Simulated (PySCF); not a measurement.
# NMR shielding calculation of C4H13AlBN

System: C4H13AlBN, SMILES CCB[NH][Al]([CH3])[CH3].
Method: GIAO PBE0/pcSseg-1 NMR shielding, non-relativistic, IEF-PCM water (PySCF 2.14.0).

The geometry comes from this level: GFN2-xTB. Figures and captions count atoms from 1; the log counts them from 0 in places.

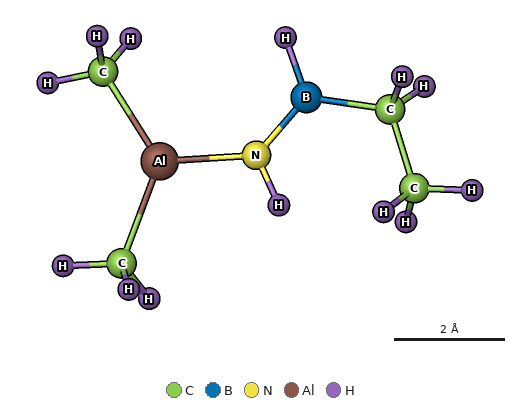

**Figure 1.** The input geometry (ball-and-stick view, seen at a tilt). Sticks mark near contacts.

Results in brief:

| quantity | value |
| --- | --- |
| outcome | converged |
| total energy | −481.928128 hartree |
| HOMO | −7.62 eV |
| LUMO | −0.12 eV |
| dipole moment | 1.81 D |
| isotropic shielding, C | 168.8 to 198.7 ppm |
| isotropic shielding, B | 53.3 ppm |
| isotropic shielding, N | 113.9 ppm |
| isotropic shielding, Al | 333.3 ppm |
| isotropic shielding, H | 26.2 to 32.0 ppm |
| hardware | 1 CPU thread, shared host |
| wall time | 24 s |
| peak memory | 1.1 GiB |

Input:
```
{"job": {"kind": "nmr", "xc": "PBE0", "basis": "pcSseg-1", "solvent": "water", "pop": false}, "charge": 0, "multiplicity": 1}
C      2.543227    -1.522266     1.002067
C      2.678065    -0.472552    -0.102196
B      1.336706     0.252101    -0.572759
N      0.081009    -0.044781    -0.019415
Al    -1.610065     0.568820    -0.306630
C     -1.949757     1.972764    -1.672673
C     -2.970718    -0.302181     0.860355
H      3.511989    -1.955295     1.248498
H      2.135803    -1.077633     1.909175
H      1.885904    -2.331809     0.687217
H      3.145864    -0.941787    -0.973298
H      3.390353     0.289974     0.227857
H      1.397539     1.068239    -1.417747
H      0.115947    -0.760087     0.705961
H     -3.013818     2.155577    -1.849888
H     -1.500273     1.704508    -2.634141
H     -1.503299     2.930721    -1.387334
H     -3.024887    -1.383735     0.698591
H     -2.753251    -0.163749     1.924526
H     -3.975509     0.093546     0.688932
```

The first line tells a small driver script what to run in PySCF; the rest is the geometry in Å.

Command:
```bash
OMP_NUM_THREADS=1 python <driver script> task.json out
```

Output:
```
coarse grid: 16176 points
cycle   1  E = -481.7739073959  dE =  1.920e-01  |g| = 6.770e-01  |ddm| = 3.733e+00
cycle   2  E = -481.7285121388  dE =  4.540e-02  |g| = 8.139e-01  |ddm| = 1.127e+00
cycle   3  E = -481.8895619955  dE = -1.610e-01  |g| = 9.378e-02  |ddm| = 6.234e-01
cycle   4  E = -481.8913236932  dE = -1.762e-03  |g| = 3.083e-02  |ddm| = 7.497e-02
cycle   5  E = -481.8915355327  dE = -2.118e-04  |g| = 4.747e-03  |ddm| = 2.275e-02
cycle   6  E = -481.8915411457  dE = -5.613e-06  |g| = 1.112e-03  |ddm| = 5.360e-03
final grid: 148760 points
cycle   7  E = -481.9281027271  dE = -4.636e-05  |g| = 1.015e-02  |ddm| = 3.053e-02
cycle   8  E = -481.9280928984  dE =  9.829e-06  |g| = 1.216e-02  |ddm| = 1.631e-02
cycle   9  E = -481.9281282687  dE = -3.537e-05  |g| = 1.014e-03  |ddm| = 8.530e-03
cycle  10  E = -481.9281284732  dE = -2.046e-07  |g| = 3.061e-04  |ddm| = 7.752e-04
cycle  11  E = -481.9281284936  dE = -2.035e-08  |g| = 4.634e-05  |ddm| = 2.470e-04
cycle  12  E = -481.9281284941  dE = -4.713e-10  |g| = 9.784e-06  |ddm| = 5.549e-05
```

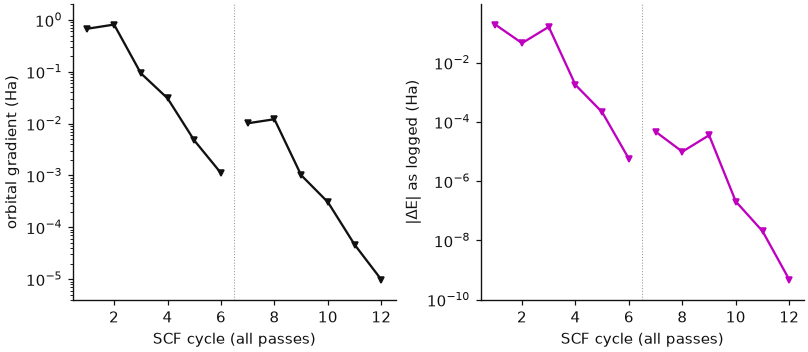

**Figure 2.** Convergence of the self-consistent field: orbital gradient and size of the energy change against the SCF cycle. The dotted line marks the change from a coarse to the final integration grid. The first 6 cycles use a coarse grid, the final grid takes over at cycle 7, and the field converges after 12 cycles in all.

```
converged SCF energy = -481.9281284941

GIAO shielding tensors (ppm)
atom      isotropic    diamagn.    paramagn.     s11        s22        s33       span
  0 C      178.657     248.121     -69.464    173.387    176.455    186.130     12.743
  1 C      168.773     251.965     -83.193    150.006    175.180    181.132     31.126
  2 B       53.267     193.059    -139.792      4.601     41.185    114.016    109.415
  3 N      113.874     325.328    -211.454    -25.329    127.124    239.827    265.156
  4 Al     333.347     798.946    -465.599    252.701    332.137    415.204    162.503
  5 C      198.734     252.733     -53.999    196.265    198.846    201.093      4.828
  6 C      197.308     252.574     -55.266    195.801    195.914    200.208      4.407
  7 H       30.557      27.559       2.999     25.404     28.470     37.798     12.394
  8 H       30.802      31.692      -0.890     26.609     29.457     36.341      9.732
  9 H       30.795      31.631      -0.835     26.594     29.473     36.319      9.724
 10 H       30.690      30.688       0.002     26.135     29.258     36.676     10.541
 11 H       30.689      30.756      -0.066     26.128     29.270     36.670     10.543
 12 H       26.458      33.471      -7.013     24.708     25.195     29.472      4.764
 13 H       26.220      36.242     -10.022     21.122     26.752     30.785      9.662
 14 H       31.812      28.765       3.047     27.148     29.025     39.263     12.114
 15 H       31.716      31.385       0.332     26.963     29.311     38.876     11.913
 16 H       31.756      30.962       0.794     27.293     28.929     39.046     11.753
 17 H       31.812      31.257       0.555     27.394     29.145     38.899     11.505
 18 H       31.821      31.406       0.415     27.357     29.207     38.900     11.543
 19 H       31.956      28.863       3.093     27.204     29.239     39.425     12.221
```

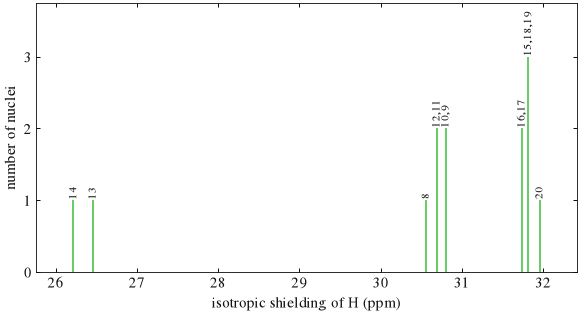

**Figure 3.** Isotropic shieldings of the hydrogen nuclei in this fixed geometry, labelled by atom number; shielding grows to the right, so chemical shift grows to the left. The least shielded is H14 (26.2 ppm), the most shielded H20 (32.0 ppm).

Hardware: one thread of Arm Neoverse V2. The machine was shared with other jobs.
